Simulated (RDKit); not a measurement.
**C3H5FSi (SMILES F[SiH2]C1=CC1): levels of theory compared**

Aim: a comparison of 3 runs (MMFF94, UFF, extended Hückel) of C3H5FSi. 

The results are computed with RDKit 2026.09.1.

## 1. The system as given

C3H5FSi has 10 atoms, charge 0, and is taken as a singlet. As SMILES, `F[SiH2]C1=CC1`. Geometry: relaxed at GFN2-xTB. This is one conformer, not always the lowest.

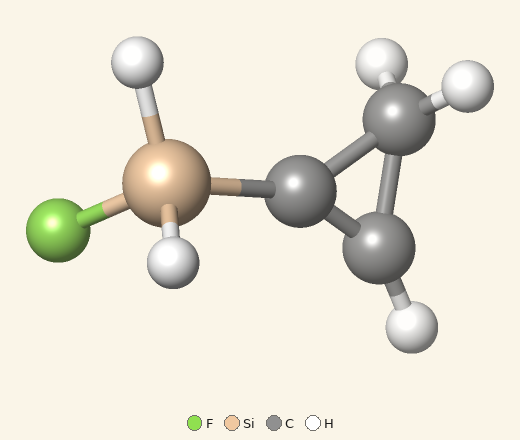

The structure, seen from a chosen angle (fluorine green, silicon light orange, carbon grey, hydrogen white).

## 2. A single-point energy at MMFF94 (run 1)

Input file mol.xyz:

```xyz
10

F     -1.238070     1.392530     1.940050
Si     0.194600     0.862950     1.425440
C     -0.091040    -0.207540    -0.060160
C     -0.584440    -1.257900    -0.661190
C      0.235550    -0.378280    -1.534110
H      0.933510     2.064630     1.068830
H      0.730080     0.099340     2.542910
H     -1.164100    -2.147840    -0.633700
H     -0.249070     0.261820    -2.263050
H      1.232970    -0.689730    -1.825030
```

Input file run.py:

```python
# MMFF94 energy with RDKit
import json
import numpy as np
from rdkit import Chem
from rdkit.Chem import AllChem
from rdkit.Chem import rdDetermineBonds

mol = Chem.MolFromXYZFile("mol.xyz")
rdDetermineBonds.DetermineBonds(mol, charge=0)
print("perceived SMILES:", Chem.MolToSmiles(Chem.RemoveHs(mol)))
symbols = [a.GetSymbol() for a in mol.GetAtoms()]
start = mol.GetConformer().GetPositions().copy()

props = AllChem.MMFFGetMoleculeProperties(mol, mmffVariant="MMFF94")
ff = AllChem.MMFFGetMoleculeForceField(mol, props)
e = ff.CalcEnergy()
g = np.array(ff.CalcGrad()).reshape(-1, 3)
print(f"MMFF94 energy {e:.5f} kcal/mol, gradient norm {np.linalg.norm(g):.4f} kcal/mol/angstrom")
print("atom  type  charge   gradient")
for i, a in enumerate(symbols):
    print(f"{a:<2}{i + 1:<3} {props.GetMMFFAtomType(i):4d} {props.GetMMFFPartialCharge(i):8.4f}  " + " ".join(f"{c:9.4f}" for c in g[i]))
names = ["Bond", "Angle", "StretchBend", "Oop", "Torsion", "VdW", "Ele"]
terms = []
for name in names:
    for other in names:
        getattr(props, f"SetMMFF{other}Term")(other == name)
    terms.append(AllChem.MMFFGetMoleculeForceField(mol, props).CalcEnergy())
    print(f"{name:<12} {terms[-1]:11.5f} kcal/mol")
json.dump(dict(symbols=symbols, start=start.tolist(), energy=e, gradient=g.tolist(), charges_other=[props.GetMMFFPartialCharge(i) for i in range(len(symbols))], atom_types=[str(props.GetMMFFAtomType(i)) for i in range(len(symbols))], energy_term_names=names, energy_terms=terms), open("results.json", "w"))
```

Command:

```console
python run.py
```

The log of the run:

```text
perceived SMILES: F[SiH2]C1=CC1
MMFF94 energy 60.80473 kcal/mol, gradient norm 115.8356 kcal/mol/angstrom
atom  type  charge   gradient
F 1     11  -0.4110    -1.0052    2.5295    3.7035
Si2     19   1.0400    32.2106   40.7464   62.8751
C 3      2  -0.2690   -20.2915  -20.1739   -2.1159
C 4      2  -0.1900   -20.2854  -35.0953   14.4101
C 5     22  -0.1200    19.8655    6.3937  -55.2830
H 6      5  -0.2000    -9.9162   -6.1118    2.3161
H 7      5  -0.2000    -8.8769    5.2875   -5.6997
H 8      5   0.1500    -1.4068    1.0079   -0.8625
H 9      5   0.1000     8.8566    0.2032   -8.5651
H 10     5   0.1000     0.8494    5.2126  -10.7784
Bond             3.39184 kcal/mol
Angle           32.37380 kcal/mol
StretchBend      4.18984 kcal/mol
Oop              0.00339 kcal/mol
Torsion          0.04272 kcal/mol
VdW             -0.23068 kcal/mol
Ele             21.03381 kcal/mol
```

It took 0.12 s on 1 thread of Intel Xeon 6975P-C (Granite Rapids), shared host.

## 3. A single-point energy at UFF (run 2)

mol.xyz is that of step 2.

Input file run.py:

```python
import json
import numpy as np
from rdkit import Chem
from rdkit.Chem import AllChem
from rdkit.Chem import rdDetermineBonds

mol = Chem.MolFromXYZFile("mol.xyz")
rdDetermineBonds.DetermineBonds(mol, charge=0)
print("perceived SMILES:", Chem.MolToSmiles(Chem.RemoveHs(mol)))
symbols = [a.GetSymbol() for a in mol.GetAtoms()]
start = mol.GetConformer().GetPositions().copy()

ff = AllChem.UFFGetMoleculeForceField(mol)
e = ff.CalcEnergy()
g = np.array(ff.CalcGrad()).reshape(-1, 3)
print(f"UFF energy {e:.5f} kcal/mol, gradient norm {np.linalg.norm(g):.4f} kcal/mol/angstrom")
json.dump(dict(symbols=symbols, start=start.tolist(), energy=e, gradient=g.tolist()), open("results.json", "w"))
```

Command:

```console
python run.py
```

The log of the run:

```text
perceived SMILES: F[SiH2]C1=CC1
UFF energy 137.69840 kcal/mol, gradient norm 409.2372 kcal/mol/angstrom
```

Wall time 0.14 s (1 thread of Intel Xeon 6975P-C (Granite Rapids), shared host).

## 4. The charge distribution at extended Hückel (run 3)

mol.xyz is that of step 3.

Input file ff.py:

```python
import json
import numpy as np
from rdkit import Chem
from rdkit.Chem import AllChem
from rdkit.Chem import rdDetermineBonds
from rdkit.Chem import rdEHTTools

mol = Chem.MolFromXYZFile("mol.xyz")
symbols = [a.GetSymbol() for a in mol.GetAtoms()]
start = mol.GetConformer().GetPositions().copy()

ok, res = rdEHTTools.RunMol(mol, keepOverlapAndHamiltonianMatrices=True)
if not ok:
    raise RuntimeError("the extended Hueckel run failed")
eps = np.array(res.GetOrbitalEnergies())
nel = res.numElectrons
homo = (nel + 1) // 2 - 1
print(f"{res.numOrbitals} orbitals, {nel} valence electrons, sum of one-electron energies {res.totalEnergy:.4f} eV")
for i in range(max(0, homo - 3), min(len(eps), homo + 4)):
    print(f"{i + 1:4d} {eps[i]:10.4f} eV", "(HOMO)" if i == homo else "(LUMO)" if i == homo + 1 else "")
q = np.array(res.GetAtomicCharges())
print("Mulliken charges:", " ".join(f"{a}{i + 1}={c:+.3f}" for i, (a, c) in enumerate(zip(symbols, q))))
op = res.GetReducedOverlapPopulationMatrix()
pairs = [(k, i, op[i * (i + 1) // 2 + k]) for i in range(len(symbols)) for k in range(i) if abs(op[i * (i + 1) // 2 + k]) > 0.1]
print("reduced overlap populations above 0.1")
for k, i, p in pairs:
    print(f"  {symbols[k]}{k + 1}-{symbols[i]}{i + 1} {p:7.3f}")
json.dump(dict(symbols=symbols, start=start.tolist(), energy=res.totalEnergy * 23.060548, homo=eps[homo], lumo=eps[homo + 1] if homo + 1 < len(eps) else None, orbital_energies=eps.round(4).tolist(), charges_mulliken=q.tolist(), bond_orders=[[k + 1, i + 1, round(p, 4)] for k, i, p in pairs], nel=nel), open("results.json", "w"))
```

Command:

```console
python ff.py
```

The log of the run:

```text
25 orbitals, 28 valence electrons, sum of one-electron energies -538.2089 eV
  11   -14.9452 eV
  12   -13.4745 eV
  13   -12.6522 eV
  14   -12.5974 eV (HOMO)
  15    -8.0592 eV (LUMO)
  16    -2.9431 eV
  17     6.5443 eV
Mulliken charges: F1=-0.710 Si2=+1.448 C3=-0.251 C4=-0.047 C5=-0.082 H6=-0.227 H7=-0.220 H8=+0.075 H9=+0.007 H10=+0.007
reduced overlap populations above 0.1
  F1-Si2   0.392
  Si2-C3   0.745
  C3-C4   1.281
  C3-C5   0.581
  C4-C5   0.639
  Si2-H6   0.745
  Si2-H7   0.744
  C4-H8   0.791
  C5-H9   0.799
  C5-H10   0.799
```

Wall time 0.18 s (1 thread of Intel Xeon 6975P-C (Granite Rapids), shared host).

Atomic charges (e):

```
atom  Mulliken
  F1    -0.710
 Si2    +1.448
  C3    -0.251
  C4    -0.047
  C5    -0.082
  H6    -0.227
  H7    -0.220
  H8    +0.075
  H9    +0.007
 H10    +0.007
```

## 5. All runs side by side

| run | level | task | energy (Eh) | largest force (eV/Å) | wall time |
| --- | --- | --- | --- | --- | --- |
| 1 | MMFF94 | energy | 0.096898 | 3.537 | 0.12 s |
| 2 | UFF | energy | 0.219436 | 11.313 | 0.14 s |
| 3 | extended Hückel | properties | -19.778810 | – | 0.18 s |

## 6. Outcome

| quantity | value |
| --- | --- |
| run 3: sum of orbital energies | -19.77881 Eh |
| run 3: HOMO energy | -12.60 eV |
| run 3: LUMO energy | -8.06 eV |
| run 3: HOMO–LUMO gap | 4.54 eV |

In words: Force-field and semi-empirical energies have zeros of their own, so their totals don't compare. All runs together took 0.44 s, the longest 0.18 s.
